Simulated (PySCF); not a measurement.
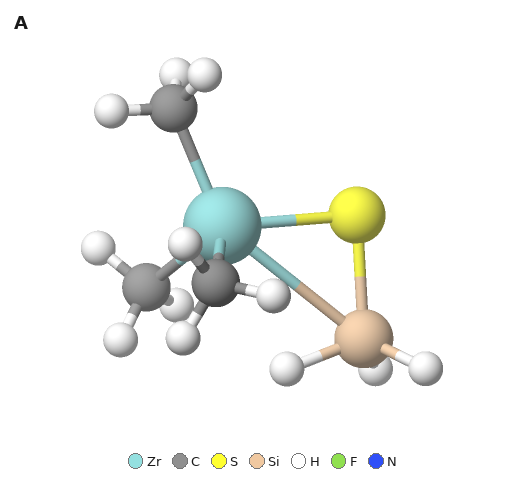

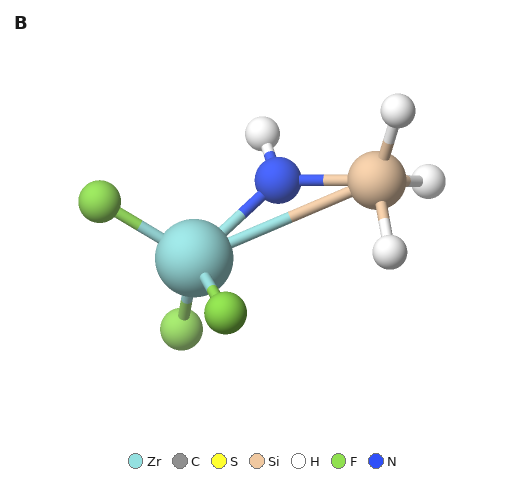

Two related species, optimised with PBE0-D3(BJ)/def2-SVP; properties computed with PySCF 2.14.0. Both: charge 0, singlet.

What are A and B?

A is (Me)3Zr-S-SiH3, B is (F)3Zr-NH-SiH3.

Compare them. With ωB97X-D/def2-SVPD, core potentials on Zr: dipole moment (D), HOMO–LUMO gap (eV), HOMO energy (Kohn–Sham orbital) (eV), lowest vertical singlet excitation (eV), mean static polarisability (bohr³). With PBE0-D3(BJ)/def2-SVP: mean Zr–Si length (Å).

| quantity | A | B |
| --- | --- | --- |
| dipole moment (D) | 1.35 | 2.02 |
| HOMO–LUMO gap (eV) | 9.53 | 10.68 |
| HOMO energy (Kohn–Sham orbital) (eV) | −9.24 | −10.13 |
| lowest vertical singlet excitation (eV) | 4.52 | 5.68 |
| mean static polarisability (bohr³) | 132.7 | 71.4 |
| mean Zr–Si length (Å) | 3.231 | 3.419 |

Each is one conformer, and no frequency run is at hand to confirm it as a minimum.

Wall-clock times with 10 to 18 atoms in the input: TDDFT wB97X-D/def2-SVPD (2 runs), 78 s to 2.3 min each; PBE0-D3(BJ)/def2-SVP geometry optimisation (2 runs), 7.8 to 9.5 min each. They ran on one thread of Arm Neoverse V1 or Intel Xeon at 2.5 GHz. Each time covers all that its run computed. The hosts were shared with other jobs.
